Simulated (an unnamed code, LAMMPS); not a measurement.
# Glassy 69SiO2-19Al2O3-6SrO-6Li2O (mol %) (106 atoms): a short ab initio trajectory, part 3 of 3

How do the atoms of glassy 69SiO2-19Al2O3-6SrO-6Li2O (mol %) (106 atoms) move, and what local order do they keep?

unnamed code; Kohn-Sham DFT, revPBE, PAW (set soft_2), plane waves.

The cell: 22 Si, 12 Al, 2 Sr, 4 Li and 66 O. The quench rate of 50 K/ps is orders of magnitude faster than experiment. The starting topology of bonds comes from the classical model. The Brillouin zone is sampled at Γ only, in a cell whose shortest periodic width is 11 Å.

So far, density (g/cm³): step 4 (local order late in the run) 2.87.

## 5. Single point at the last frame (continued)

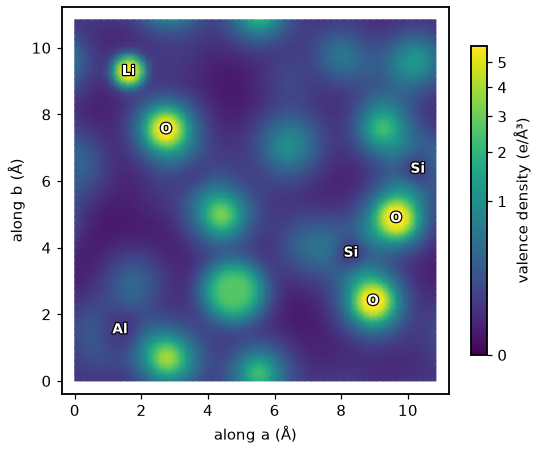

Valence density in the ab plane at fractional z = 0.312, with atoms of Si and Al and Li and O within 0.2 Å of it. It is the smooth field of the valence electrons, not physical close to the nuclei. The map starts off the cell's origin, so that atoms lie inside it. The colour scale is stretched toward low values.

Mean Löwdin charges: Al +1.34, Li +0.82, O -0.82, Si +1.72, Sr +1.87 e (they miss 1.2 % of the electrons, so they add up to more than the cell's charge).

A closer look about O94, which bears the longest force: 10 atoms, nearest first, numbered in the order of the input, with positions taken from that point.

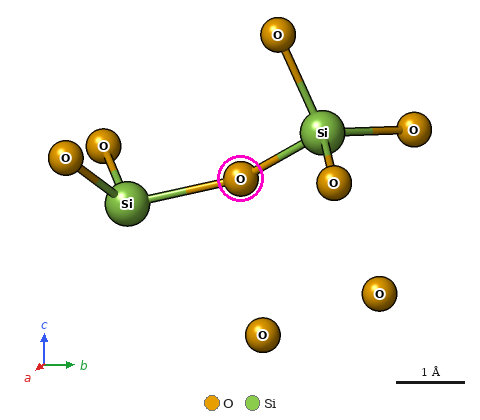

The atoms of the table, within 2.8 Å (arrows a, b, c point along x, y, z); some may hide others; the central atom is ringed.

```tsv
atom	x	y	z	distance (Å)	Löwdin charge (e)	Fx	Fy	Fz (eV/Å)
O94	0.00	0.00	0.00	0.00	-0.78	-1.14	-5.10	-3.20
Si2	0.35	1.29	0.77	1.54	1.73	1.78	1.51	1.60
Si18	0.14	-1.68	-0.40	1.73	1.70	-1.43	0.81	-1.96
O90	0.59	0.67	2.25	2.42	-0.83	-0.93	0.40	-0.98
O62	1.94	1.76	0.27	2.63	-0.80	-1.70	0.25	1.59
O75	1.56	0.62	-2.08	2.68	-0.77	-0.51	0.32	-0.47
O63	-0.90	2.43	0.67	2.68	-0.80	1.86	-0.85	0.46
O99	-1.39	-2.32	0.22	2.71	-0.76	0.77	0.44	0.46
O85	1.28	-2.39	0.43	2.75	-0.77	0.17	-0.13	0.74
O61	-0.90	1.91	-1.80	2.77	-0.87	0.66	-0.44	0.89
```

## 6. Other settings

Changed here: accuracy = "medium", basis.ecutwfc = "29.4 Ry" and scf.occupations.width = 0.15.

Input file input.yaml:

```yaml
crystal:
  lattice:
    - [10.8397, 0.0, 0.0]
    - [0.0, 10.8397, 0.0]
    - [0.0, 0.0, 10.8397]
  atoms:
    [... the 106 atom lines of step 5 ...]
kpoints:
  mp_grid: { grid: [1, 1, 1] }
hamiltonian:
  xc: revpbe
scf:
  occupations: { method: fermi_dirac, width: 0.15 }
output:
  forces: true
  stress: true
  populations: true
  dos:
    method: { smearing: { sigma: 0.08 } }
    de: 0.1
    projected: { site_lists: { Al: [Al], Li: [Li], O: [O], Si: [Si], Sr: [Sr] } }
  eigenvalues: true
basis:
  ecutwfc: "29.4 Ry"
accuracy: medium
```

On the command line:

```console
$ dft run input.yaml --threads 4 --pin off --max-ram 8192MiB --backend cpu --events-out ev --progress --plain --runs-dir out
```

Numbers of over 12 decimals in the logs are rounded to 6 here.

The log of the run:

```text
Warning: basis.ecutwfc = 400.007378 eV is below the records' recommended 420 eV, and the density's cutoff is lower with it unless basis.ecutrho_ratio is high enough to keep the records' density cutoff: compare with a run at a higher cutoff
band count auto-derived: 389 (N_el = 552.0; filled up to band 276; 382 by the electrons, moments and atoms)
[...]
Crystal: 106 atoms, lattice volume = 1273.655 Å³
Basis set: ecut = 400.007378 eV, 23031 PW (Γ), exchange–correlation on 144×144×144 points (8 copies of the dense FFT grid, shifted against one another)
Bands: 389, of which v1, the nominal top of the filled ones, is band 276 counted from 1 (275 counted from 0)
Symmetry: 1 space group operations
[...]
k-points: 1
[...]
SCF iter   1: F=—  HF=-66078.285281 eV  |F-HF|=—  |Δ(HF+E_count)|=         —  Δρ=3.92e-3  dr2=2.13e-1  ethr=1.77e-3  ⟨swp⟩=7.0  Hψ=2022  notcnv=0  defer=25
[...]
SCF iter   9: F=-66078.281823 eV  HF=-66078.281823 eV  |F-HF|=1.00e-7  |Δ(HF+E_count)|=   6.66e-7  Δρ=2.05e-6  dr2=6.10e-8  ethr=1.81e-11  ⟨swp⟩=13.0  Hψ=2662  notcnv=0
SCF 1 converged in 9 iterations: F = -66078.281823 eV  dr2 = 6.10e-8
[...]
SCF converged after 9 iterations
Free energy (F): -66078.281823 eV
[...]
Internal energy: -66078.281746 eV  (E = F + TS)
E sigma→0 (E₀):  -66078.281784 eV
Entropy (-TS):   -0.000077 eV (-0.001 meV/atom)
Fermi energy:    6.673897 eV
[...]
--- Forces (eV/Å), atoms counted from 1 ---
  atom   1  Si     0.69760814     0.05547537     1.33098471
  atom   2  Si     1.78453971     1.51144763     1.59533505
  atom   3  Si    -1.57735993    -0.32241626     0.78981136
  atom   4  Si     0.90678476     1.23619116    -0.61043974
  atom   5  Si    -0.34898284    -1.35834455    -1.70446312
  atom   6  Si    -1.66027468    -0.64704593    -2.22961756
  atom   7  Si    -0.97655020     2.36044059     0.77211953
  atom   8  Si     1.30627246    -0.47095672    -0.81221540
  atom   9  Si     0.72275442     3.50971456    -1.24188867
  atom  10  Si    -1.51673455    -0.70913059     0.74759354
  atom  11  Si     0.69458445    -0.18243169    -0.75189353
  atom  12  Si    -1.07004005     2.55834654     0.26558459
  atom  13  Si    -1.85499139    -1.97708300     0.23875596
  atom  14  Si    -0.55682039     0.68123404     0.32532829
[...]
atom 105  O      0.45531451     2.60215063     0.49375014
  atom 106  O     -1.28141428    -1.13263034     0.22898109
  max |Σ_I F_I| component: 1.96e-4 eV/Å
--- Stress (GPa, compression-positive) ---
        2.069338       0.145278      -0.744163
        0.145268       1.581942       0.881128
       -0.744169       0.881123       5.356581
  P = ⅓ Tr σ = 3.0026 GPa (30.026 kbar)
--- Band table (eV) ---
[...]
--- Löwdin populations: 106 sites ---
  site symbol       q [e]
     0     Si      2.2935
     1     Si      2.2676
     2     Si      2.3148
[...]
105      O      6.8048
  spilling = 0.011814 (of n_electrons = 552.000000)
```

Wall time 21 s (4 threads of Arm Neoverse V2, shared host); peak memory 1.6 GiB; 82 s of CPU time.

The program notes that the cutoff lies under the one recommended for these potentials.

Geometry and reference: those of the single point at the last frame.

Forces differ from those of the single point at the last frame by 0.90 meV/Å r.m.s., 0.075 % of their size; the energy by +5.0 meV/atom.

## 7. Outcome

```yaml
mean_temperature_second_half: 619.1 K
temperature_swing_second_half: 30.46 K
slope_of_the_conserved_energy_against_time_by_least_squares: -0.2595 meV/atom/ps
free_energy_per_atom: -623.3850 eV/atom
pressure: 3.014 GPa
r_m_s_force_component: 1.192 eV/Å
spacing_of_highest_filled_and_lowest_empty_level: 3.501 eV
wall_time_of_the_3_dft_runs: 25 min
```

Over the second half of 200 fs the temperature averages 619 K with swings of 30 K r.m.s. The conserved energy stays within 0.13 meV/atom, peak to peak. The run spans 0.20 ps, too short for its means to be equilibrium values. Filled and empty levels are parted by 3.50 eV (at Γ alone); a semilocal functional tends to put such gaps too low. In a disordered cell it changes from sample to sample, and tail or defect levels can set it.

Caveats: The stress is far from hydrostatic: its diagonal is 2.1, 1.6, 5.4 GPa, compression counted positive. The pressure of 3.0 GPa is that of one thermal frame at a volume set beforehand, without the kinetic term.

[Logs are printed without paths, hosts, clocks, repeated set-up lines and the standing remarks that a program may print on its own settings, such as how far it seeks lower states.]

[Hosts, paths, dates, database ids (printed as entryN), source tags and the programs' standing remarks are cut or masked in the printed files.]
